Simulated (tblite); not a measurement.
# Run report: BSiH$_{4}$, geometry relaxation

- system: BSiH$_{4}$, multiplicity 2
- method: GFN2-xTB geometry optimisation, gas phase (tblite 0.8.0)

It belongs to a series of runs on one base structure; here: H removed from B.

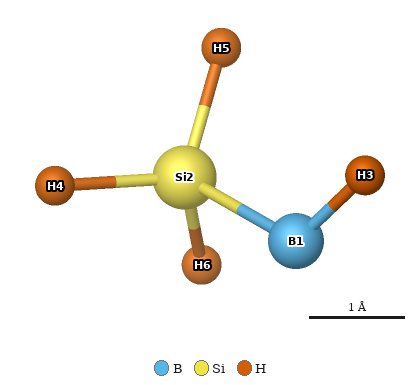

**Figure 1.** The input geometry (ball-and-stick view, seen at a tilt; atoms are numbered from 1 in the order of the input).

Input file
```
{"job": {"kind": "relax", "xc": "GFN2-xTB", "basis": "xTB"}, "charge": 0, "multiplicity": 2}
B      1.299100    -0.561700     0.071200
Si    -0.574300     0.022100    -0.010600
H      2.207600     0.173100    -0.053000
H     -1.071100    -0.097900     1.374100
H     -0.598400     1.391100    -0.486700
H     -1.259800    -0.924700    -0.916600
```

The first line tells a small driver script what to run in tblite; the rest is the geometry in Å.

Launched with:
```bash
OMP_NUM_THREADS=1 python <driver script> task.json out
```

Output
```
step      E/eV     max force
  0    -132.49324    1.639
  1    -132.53890    0.969
  2    -132.57868    0.498
  3    -132.59074    0.482
  4    -132.65012    0.629
  5    -132.66376    0.352
  6    -132.66833    0.181
  7    -132.67056    0.190
  8    -132.67533    0.277
  9    -132.68087    0.359
 10    -132.68699    0.350
 11    -132.69275    0.221
 12    -132.69708    0.191
 13    -132.70020    0.182
 14    -132.70243    0.122
 15    -132.70332    0.077
 16    -132.70389    0.094
 17    -132.70481    0.137
 18    -132.70605    0.156
 19    -132.70724    0.143
 20    -132.70778    0.073
 21    -132.70790    0.019
 22    -132.70792    0.013
 23    -132.70793    0.012
 24    -132.70797    0.012
 25    -132.70799    0.009
```

Trajectory as extended XYZ (Å, eV, eV/Å), 26 frames, from step=0 to step=25
```
6
Properties=species:S:1:pos:R:3:forces:R:3 step=0 energy=-132.49324
B     1.2991   -0.5617    0.0712   -0.1910   0.6020  -0.0600
Si   -0.5743    0.0221   -0.0106    1.1610  -1.1340   0.2300
H     2.2076    0.1731   -0.0530    0.0480  -0.3670   0.0570
H    -1.0711   -0.0979    1.3741   -0.2720   0.1730  -0.1900
H    -0.5984    1.3911   -0.4867   -0.4690   0.3750  -0.1260
H    -1.2598   -0.9247   -0.9166   -0.2770   0.3510   0.0900
6
Properties=species:S:1:pos:R:3:forces:R:3 step=1 energy=-132.53890
B     1.2963   -0.5531    0.0703    0.0150   0.4000  -0.0270
Si   -0.5577    0.0059   -0.0073    0.7760  -0.5720   0.0980
H     2.2083    0.1678   -0.0522    0.1440  -0.2830   0.0420
H    -1.0750   -0.0954    1.3714   -0.2400   0.1440  -0.1760
H    -0.6051    1.3965   -0.4885   -0.4340   0.0190  -0.0060
H    -1.2638   -0.9197   -0.9153   -0.2610   0.2920   0.0690
6
Properties=species:S:1:pos:R:3:forces:R:3 step=2 energy=-132.57868
B     1.2962   -0.5359    0.0690    0.4420  -0.0260   0.0380
Si   -0.5244   -0.0197   -0.0027   -0.1470   0.1550  -0.0420
H     2.2139    0.1559   -0.0504    0.3860  -0.0900   0.0100
H    -1.0850   -0.0894    1.3641   -0.1520   0.0890  -0.1840
H    -0.6230    1.3986   -0.4892   -0.3430  -0.3430   0.1120
H    -1.2746   -0.9075   -0.9124   -0.1850   0.2150   0.0650
6
Properties=species:S:1:pos:R:3:forces:R:3 step=3 energy=-132.59074
B     1.3025   -0.5322    0.0693    0.3620  -0.1040   0.0490
Si   -0.5187   -0.0242   -0.0021   -0.2090   0.2260  -0.0560
H     2.2209    0.1518   -0.0498    0.4640  -0.0230  -0.0010
H    -1.0895   -0.0866    1.3597   -0.1360   0.0710  -0.1580
H    -0.6323    1.3946   -0.4879   -0.3130  -0.3490   0.1120
H    -1.2798   -0.9014   -0.9107   -0.1680   0.1790   0.0530
6
Properties=species:S:1:pos:R:3:forces:R:3 step=4 energy=-132.65012
B     1.3501   -0.5150    0.0730   -0.1800  -0.2480   0.0540
Si   -0.4904   -0.0446    0.0002   -0.2250   0.3840  -0.0990
H     2.2856    0.1277   -0.0467    0.6100   0.1520  -0.0270
H    -1.1228   -0.0674    1.3270   -0.0410  -0.0420   0.0390
H    -0.7010    1.3590   -0.4765   -0.1110  -0.1920   0.0530
H    -1.3183   -0.8577   -0.8985   -0.0520  -0.0530  -0.0190
6
Properties=species:S:1:pos:R:3:forces:R:3 step=5 energy=-132.66376
B     1.3650   -0.5127    0.0752   -0.1500  -0.0680   0.0130
Si   -0.4848   -0.0454   -0.0006   -0.1330   0.2650  -0.0730
H     2.3183    0.1212   -0.0460    0.3520   0.0080   0.0010
H    -1.1353   -0.0612    1.3159   -0.0080  -0.0730   0.0940
H    -0.7273    1.3431   -0.4716   -0.0600  -0.0190  -0.0060
H    -1.3328   -0.8429   -0.8944   -0.0020  -0.1130  -0.0290
6
Properties=species:S:1:pos:R:3:forces:R:3 step=6 energy=-132.66833
B     1.3688   -0.5128    0.0761   -0.0650   0.0880  -0.0190
Si   -0.4864   -0.0404   -0.0023   -0.0360   0.0960  -0.0240
H     2.3350    0.1186   -0.0456    0.1350  -0.1170   0.0260
H    -1.1395   -0.0606    1.3138    0.0080  -0.0740   0.0890
H    -0.7372    1.3373   -0.4700   -0.0650   0.1180  -0.0510
H    -1.3375   -0.8401   -0.8935    0.0230  -0.1110  -0.0200
6
Properties=species:S:1:pos:R:3:forces:R:3 step=7 energy=-132.67056
B     1.3685   -0.5116    0.0760   -0.0100   0.1540  -0.0320
Si   -0.4883   -0.0362   -0.0035   -0.0090   0.0120   0.0040
H     2.3428    0.1158   -0.0450    0.0330  -0.1730   0.0370
H    -1.1404   -0.0620    1.3152    0.0210  -0.0670   0.0600
H    -0.7411    1.3379   -0.4705   -0.0750   0.1620  -0.0640
H    -1.3383   -0.8418   -0.8937    0.0400  -0.0880  -0.0040
6
Properties=species:S:1:pos:R:3:forces:R:3 step=8 energy=-132.67533
B     1.3670   -0.5051    0.0750    0.0720   0.2370  -0.0490
Si   -0.4927   -0.0272   -0.0057    0.0120  -0.1040   0.0440
H     2.3601    0.1055   -0.0429   -0.1260  -0.2420   0.0500
H    -1.1416   -0.0668    1.3195    0.0510  -0.0460  -0.0160
H    -0.7512    1.3432   -0.4733   -0.0900   0.1840  -0.0670
H    -1.3386   -0.8476   -0.8942    0.0810  -0.0290   0.0380
6
Properties=species:S:1:pos:R:3:forces:R:3 step=9 energy=-132.68087
B     1.3655   -0.4924    0.0730    0.1110   0.2650  -0.0540
Si   -0.4975   -0.0172   -0.0079    0.0180  -0.1510   0.0610
H     2.3817    0.0880   -0.0392   -0.2400  -0.2620   0.0540
H    -1.1424   -0.0738    1.3246    0.0830  -0.0180  -0.0980
H    -0.7664    1.3529   -0.4779   -0.0950   0.1310  -0.0430
H    -1.3377   -0.8554   -0.8941    0.1230   0.0360   0.0790
6
Properties=species:S:1:pos:R:3:forces:R:3 step=10 energy=-132.68699
B     1.3644   -0.4740    0.0699    0.0810   0.2220  -0.0460
Si   -0.5019   -0.0081   -0.0096    0.0180  -0.1060   0.0460
H     2.4034    0.0640   -0.0342   -0.2670  -0.2220   0.0470
H    -1.1421   -0.0819    1.3285    0.1040   0.0090  -0.1530
H    -0.7859    1.3654   -0.4836   -0.0860   0.0120   0.0040
H    -1.3349   -0.8634   -0.8925    0.1500   0.0850   0.1020
6
Properties=species:S:1:pos:R:3:forces:R:3 step=11 energy=-132.69275
B     1.3638   -0.4540    0.0664   -0.0250   0.1200  -0.0270
Si   -0.5042   -0.0022   -0.0103    0.0190   0.0030   0.0050
H     2.4185    0.0395   -0.0291   -0.1740  -0.1330   0.0300
H    -1.1402   -0.0886    1.3288    0.1020   0.0260  -0.1500
H    -0.8049    1.3758   -0.4882   -0.0670  -0.1090   0.0510
H    -1.3300   -0.8684   -0.8891    0.1450   0.0920   0.0910
6
Properties=species:S:1:pos:R:3:forces:R:3 step=12 energy=-132.69708
B     1.3628   -0.4356    0.0632   -0.1180   0.0160  -0.0070
Si   -0.5044    0.0021   -0.0108    0.0160   0.1070  -0.0340
H     2.4287    0.0170   -0.0244   -0.0450  -0.0480   0.0130
H    -1.1373   -0.0929    1.3254    0.0810   0.0330  -0.0970
H    -0.8228    1.3810   -0.4906   -0.0510  -0.1680   0.0750
H    -1.3239   -0.8696   -0.8845    0.1170   0.0610   0.0490
6
Properties=species:S:1:pos:R:3:forces:R:3 step=13 energy=-132.70020
B     1.3603   -0.4174    0.0601   -0.1010  -0.0410   0.0030
Si   -0.5045    0.0087   -0.0121    0.0110   0.1490  -0.0530
H     2.4405   -0.0060   -0.0196   -0.0040  -0.0110   0.0060
H    -1.1339   -0.0965    1.3208    0.0570   0.0390  -0.0320
H    -0.8424    1.3830   -0.4915   -0.0450  -0.1600   0.0750
H    -1.3169   -0.8698   -0.8793    0.0820   0.0240   0.0010
6
Properties=species:S:1:pos:R:3:forces:R:3 step=14 energy=-132.70243
B     1.3566   -0.4011    0.0571   -0.0360  -0.0670   0.0080
Si   -0.5052    0.0180   -0.0143    0.0230   0.1110  -0.0440
H     2.4504   -0.0280   -0.0148   -0.0050   0.0040   0.0040
H    -1.1293   -0.0994    1.3165    0.0300   0.0460   0.0270
H    -0.8611    1.3827   -0.4913   -0.0570  -0.0850   0.0510
H    -1.3083   -0.8702   -0.8747    0.0450  -0.0080  -0.0460
6
Properties=species:S:1:pos:R:3:forces:R:3 step=15 energy=-132.70332
B     1.3545   -0.3954    0.0560   -0.0090  -0.0750   0.0100
Si   -0.5052    0.0238   -0.0160    0.0300   0.0370  -0.0190
H     2.4531   -0.0375   -0.0127    0.0010   0.0100   0.0020
H    -1.1262   -0.0996    1.3147    0.0210   0.0490   0.0460
H    -0.8699    1.3808   -0.4901   -0.0730  -0.0040   0.0230
H    -1.3032   -0.8702   -0.8735    0.0300  -0.0170  -0.0620
6
Properties=species:S:1:pos:R:3:forces:R:3 step=16 energy=-132.70389
B     1.3536   -0.3943    0.0556    0.0210  -0.0690   0.0090
Si   -0.5045    0.0274   -0.0172    0.0160  -0.0220   0.0040
H     2.4545   -0.0418   -0.0116   -0.0100   0.0070   0.0020
H    -1.1244   -0.0983    1.3144    0.0220   0.0480   0.0410
H    -0.8760    1.3792   -0.4888   -0.0790   0.0500   0.0030
H    -1.3001   -0.8701   -0.8740    0.0300  -0.0140  -0.0590
6
Properties=species:S:1:pos:R:3:forces:R:3 step=17 energy=-132.70481
B     1.3528   -0.3972    0.0559    0.0330  -0.0580   0.0100
Si   -0.5029    0.0309   -0.0187   -0.0100  -0.0950   0.0320
H     2.4535   -0.0442   -0.0108   -0.0060   0.0050   0.0000
H    -1.1213   -0.0946    1.3152    0.0280   0.0430   0.0230
H    -0.8835    1.3771   -0.4863   -0.0800   0.1090  -0.0210
H    -1.2955   -0.8700   -0.8768    0.0340  -0.0040  -0.0450
6
Properties=species:S:1:pos:R:3:forces:R:3 step=18 energy=-132.70605
B     1.3521   -0.4027    0.0564    0.0630  -0.0280   0.0080
Si   -0.5010    0.0346   -0.0203   -0.0490  -0.1390   0.0510
H     2.4532   -0.0477   -0.0096   -0.0250  -0.0060   0.0000
H    -1.1164   -0.0885    1.3172    0.0350   0.0310  -0.0040
H    -0.8964    1.3766   -0.4833   -0.0630   0.1310  -0.0340
H    -1.2884   -0.8702   -0.8820    0.0390   0.0110  -0.0210
6
Properties=species:S:1:pos:R:3:forces:R:3 step=19 energy=-132.70724
B     1.3514   -0.4111    0.0574    0.0320  -0.0010   0.0090
Si   -0.5000    0.0365   -0.0213   -0.0570  -0.1230   0.0470
H     2.4497   -0.0496   -0.0087   -0.0030  -0.0070  -0.0040
H    -1.1097   -0.0811    1.3202    0.0300   0.0140  -0.0210
H    -0.9090    1.3781   -0.4804   -0.0310   0.0980  -0.0310
H    -1.2793   -0.8709   -0.8888    0.0290   0.0190   0.0000
6
Properties=species:S:1:pos:R:3:forces:R:3 step=20 energy=-132.70778
B     1.3509   -0.4127    0.0576    0.0300   0.0170   0.0080
Si   -0.5008    0.0371   -0.0214   -0.0440  -0.0550   0.0210
H     2.4508   -0.0539   -0.0076   -0.0170  -0.0110  -0.0050
H    -1.1057   -0.0782    1.3217    0.0180   0.0050  -0.0150
H    -0.9184    1.3816   -0.4800   -0.0010   0.0290  -0.0110
H    -1.2736   -0.8719   -0.8918    0.0140   0.0140   0.0010
6
Properties=species:S:1:pos:R:3:forces:R:3 step=21 energy=-132.70790
B     1.3507   -0.4129    0.0577   -0.0120   0.0110   0.0100
Si   -0.5021    0.0360   -0.0209   -0.0100  -0.0140   0.0040
H     2.4493   -0.0538   -0.0078    0.0110  -0.0020  -0.0070
H    -1.1045   -0.0781    1.3220    0.0050   0.0030   0.0010
H    -0.9179    1.3830   -0.4804    0.0040  -0.0020  -0.0010
H    -1.2724   -0.8722   -0.8922    0.0010   0.0040  -0.0080
6
Properties=species:S:1:pos:R:3:forces:R:3 step=22 energy=-132.70792
B     1.3506   -0.4112    0.0577    0.0000   0.0100   0.0090
Si   -0.5026    0.0358   -0.0208   -0.0040  -0.0010  -0.0010
H     2.4506   -0.0550   -0.0077   -0.0010  -0.0040  -0.0060
H    -1.1047   -0.0788    1.3218    0.0020   0.0040   0.0060
H    -0.9181    1.3835   -0.4808    0.0050  -0.0110   0.0030
H    -1.2727   -0.8723   -0.8918   -0.0010   0.0010  -0.0110
6
Properties=species:S:1:pos:R:3:forces:R:3 step=23 energy=-132.70793
B     1.3506   -0.4107    0.0579   -0.0010   0.0080   0.0080
Si   -0.5028    0.0356   -0.0207   -0.0010   0.0010  -0.0020
H     2.4507   -0.0552   -0.0078   -0.0010  -0.0030  -0.0060
H    -1.1048   -0.0789    1.3218    0.0010   0.0040   0.0080
H    -0.9177    1.3834   -0.4809    0.0030  -0.0100   0.0030
H    -1.2728   -0.8723   -0.8918   -0.0020   0.0000  -0.0120
6
Properties=species:S:1:pos:R:3:forces:R:3 step=24 energy=-132.70797
B     1.3503   -0.4089    0.0588    0.0010   0.0020   0.0060
Si   -0.5035    0.0350   -0.0206    0.0080   0.0040  -0.0020
H     2.4511   -0.0559   -0.0085   -0.0010  -0.0020  -0.0050
H    -1.1045   -0.0787    1.3222   -0.0030   0.0030   0.0100
H    -0.9171    1.3826   -0.4808   -0.0010  -0.0030   0.0010
H    -1.2730   -0.8720   -0.8927   -0.0030  -0.0030  -0.0110
6
Properties=species:S:1:pos:R:3:forces:R:3 step=25 energy=-132.70799
B     1.3501   -0.4081    0.0597    0.0020  -0.0010   0.0040
Si   -0.5038    0.0346   -0.0205    0.0080   0.0040   0.0000
H     2.4513   -0.0567   -0.0090   -0.0020  -0.0010  -0.0040
H    -1.1040   -0.0781    1.3228   -0.0050   0.0000   0.0070
H    -0.9177    1.3821   -0.4805   -0.0030   0.0010   0.0000
H    -1.2727   -0.8719   -0.8940   -0.0010  -0.0030  -0.0060
```

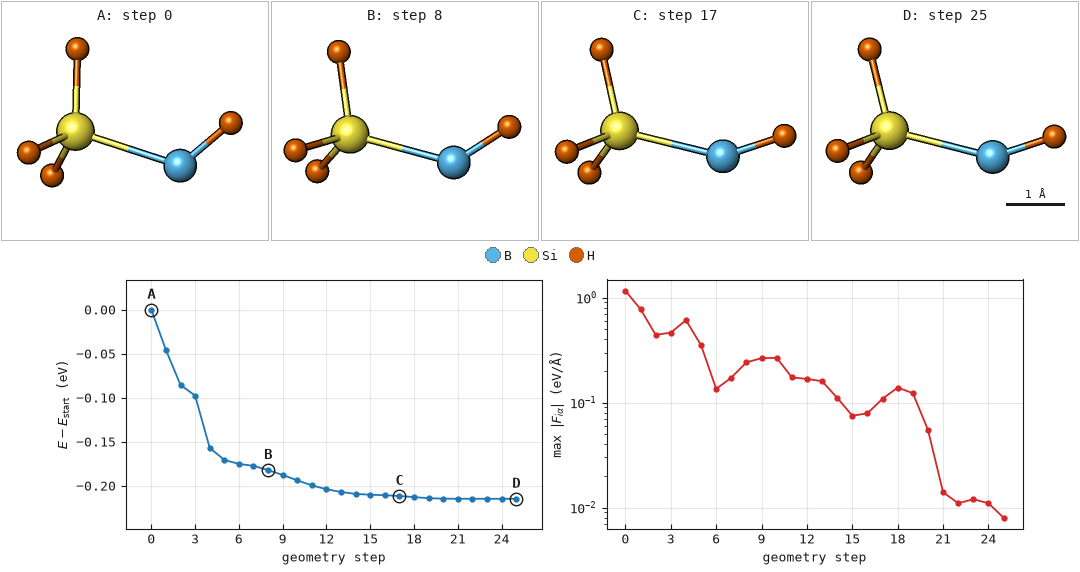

**Figure 2.** Frames of the relaxation (ball-and-stick view, seen at a tilt) above the curves, on which the letters mark them (steps are counted from 0).

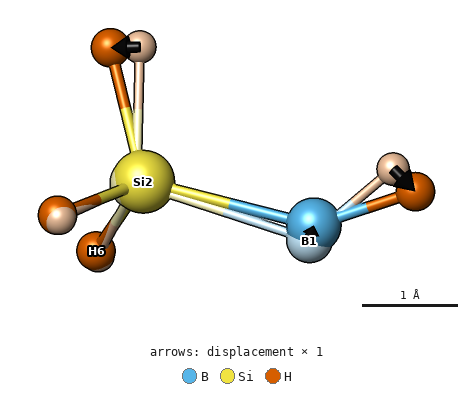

**Figure 3.** Start (faint) and end (solid) with the displacements as black arrows, at true length (ball-and-stick view, seen at a tilt). The two geometries are laid on each other by the best rigid fit. The largest move after the best rigid fit is that of H3, 0.34 Å. By element the largest moves are H 0.34 Å, B 0.16 Å, Si 0.07 Å. Among the contacts that change: B1–Si2 1.964 → 1.908 Å, Si2–H5 1.450 → 1.483 Å, B1–H3 1.175 → 1.158 Å. Among the angles that change: Si2–B1–H3 123.2° → 148.3°, B1–Si2–H5 108.1° → 119.7°, H5–Si2–H6 113.3° → 103.3°. The energy falls by 0.215 eV in 25 geometry steps. The largest force component goes from 1.2 to 0.008 eV/Å. (Atoms are counted from 1 in the order of the input.)

Summary

```tsv
quantity	value
outcome	converged
total energy	−132.7080 eV
hardware	1 CPU thread, shared host
peak memory	0.18 GiB
```

The GFN2-xTB geometry optimisation behind this (6 atoms in its input) took 0.06 s of wall time on one thread of Arm Neoverse V1. The machine was shared, so the time is rough.
